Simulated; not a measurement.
## Electronic structure of C2H9NSSi in real space

```xyz
14

C    -0.9191   -0.1597    1.6473
C     0.4662    0.0359    1.1527
Si    0.7121    0.0430   -0.6940
N    -0.1077    1.2299   -1.4762
S     0.1055   -1.7991   -1.5679
H    -1.0012   -0.0763    2.7286
H    -1.5776    0.6980    1.2687
H    -1.3650   -1.0475    1.3015
H     1.0729   -0.7479    1.6402
H     0.8699    0.9757    1.5881
H     2.1470    0.2715   -1.0201
H     0.0435    1.2021   -2.4510
H    -1.2147    0.9986   -1.4081
H     0.7554   -1.6535   -2.6812
```

Method: SCF PBE, Gaussian basis.

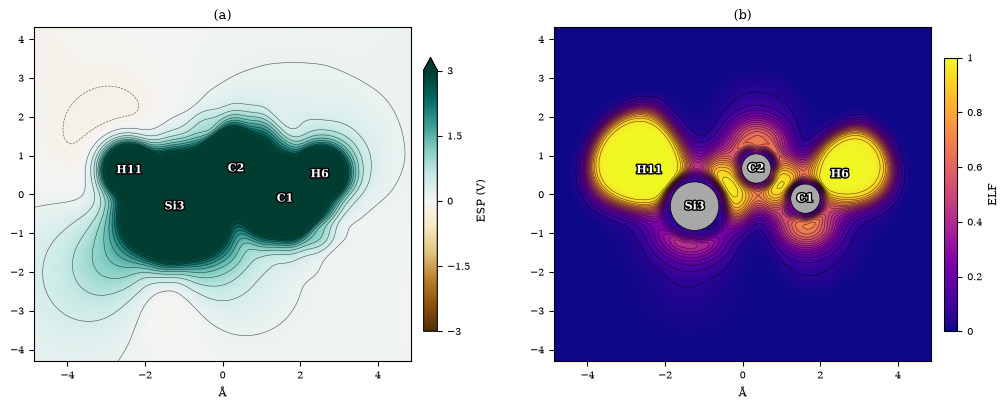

Figure 1. (a) molecular electrostatic potential; (b) ELF on the plane of atoms C2, Si3 and H11. Grey discs cover the atomic cores in the ELF map.

**Describe what can be read from this map.**

- The plane passes through C, Si and H nuclei.
- C–C (1.48 Å): the ELF peaks at about 0.95 between the atoms: a shared electron pair.
- C–Si (1.86 Å): the ELF peaks at about 0.95 between the atoms: localised, covalent bonding.
- The potential has no marked negative region in this plane.

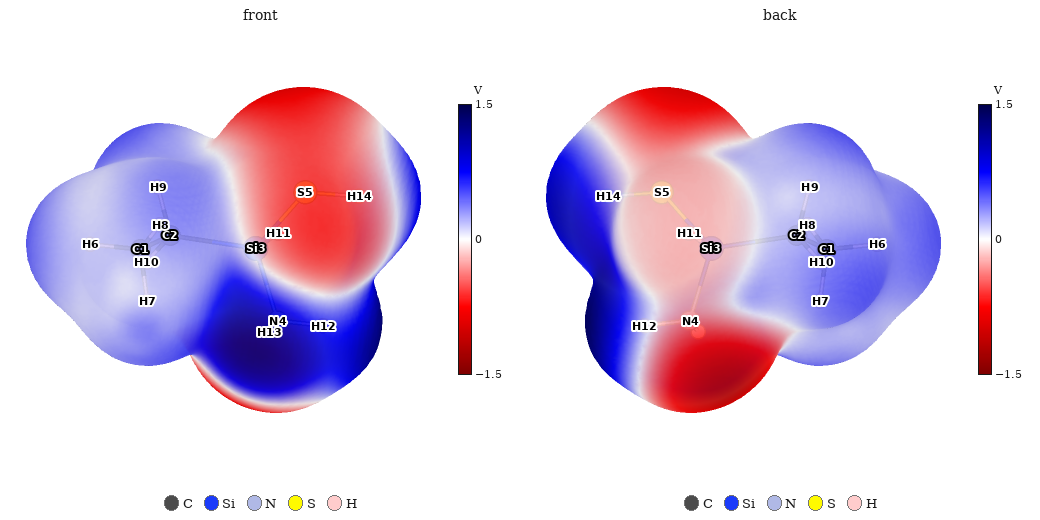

Figure 2. The electrostatic potential painted on the density surface at 0.001 e/bohr³, seen from the front and from behind; red is negative and blue positive.

**Describe the electrostatic potential map.**

The most negative region (about −1.1 V) lies over N4, the most positive (about +1.4 V) over H12. N4 is a likely acceptor of a hydrogen bond.

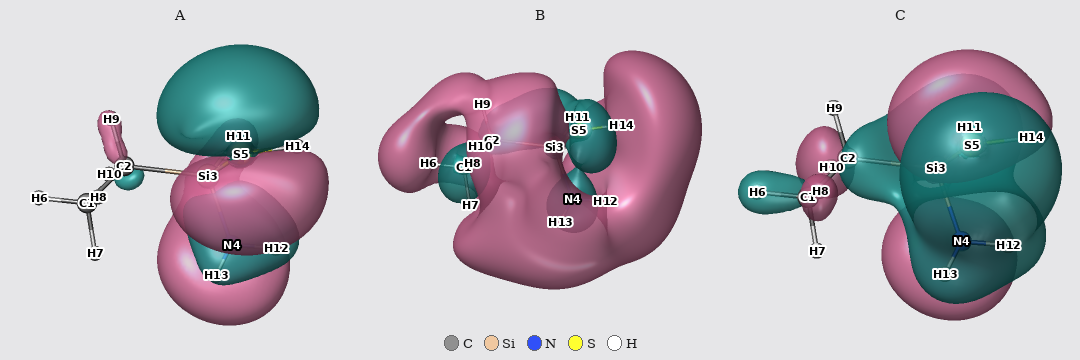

Figure 3. Three frontier orbitals at ±0.04 Å⁻³ᐟ² (teal and pink are the two phases), in no order.

**Which picture is the HOMO−1, the HOMO and the LUMO?**

C is the HOMO−1 (−6.72 eV). It lies mainly on S5 (about 45 %), N4 (about 25 %) and Si3 (about 10 %); largely a combination of lone pairs on S5 and N4. A is the HOMO (−5.78 eV). By Hirshfeld shares it lies mainly on S5 (about 60 %) and N4 (about 25 %). B is the LUMO (−0.80 eV). It lies mainly on S5 (about 20 %), H14 (about 15 %), Si3 (about 15 %), H13 (about 10 %), H12 (about 10 %) and N4 (about 5 %).

**What is the HOMO–LUMO gap?**

4.98 eV between the orbital energies.

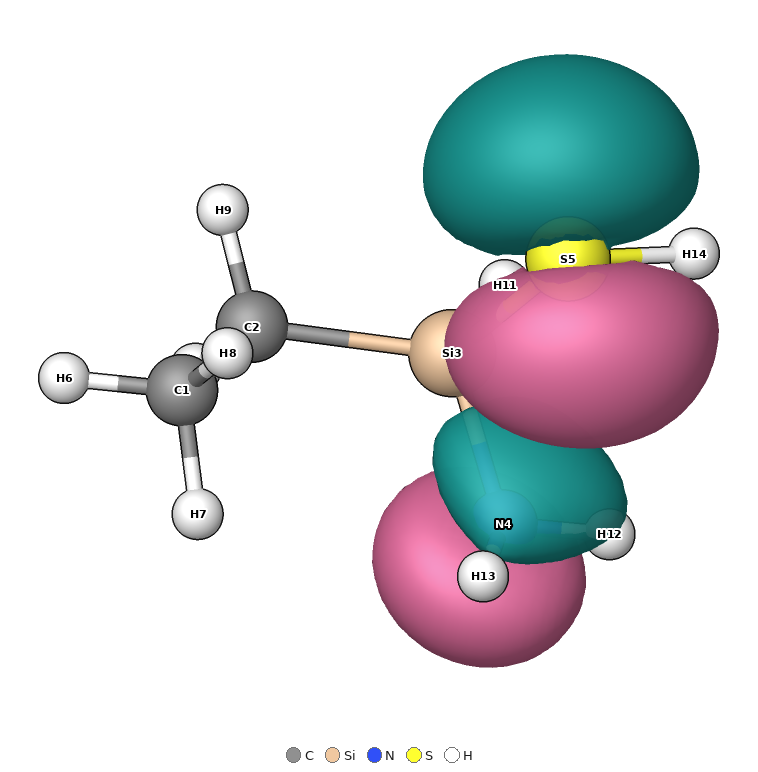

Figure 4. The HOMO at ±0.1 Å⁻³ᐟ² (teal and pink are the two phases), seen at a tilt.

**Where does this orbital lie, and at what energy?**

Its weight (Hirshfeld) is mainly on S5 (about 60 %) and N4 (about 25 %). Its energy is −5.78 eV.

Timing: the run behind this (14 atoms in its input) took 5.9 s on one thread of Arm Neoverse V2. The host was shared, so the time is rough. The program was a development build.
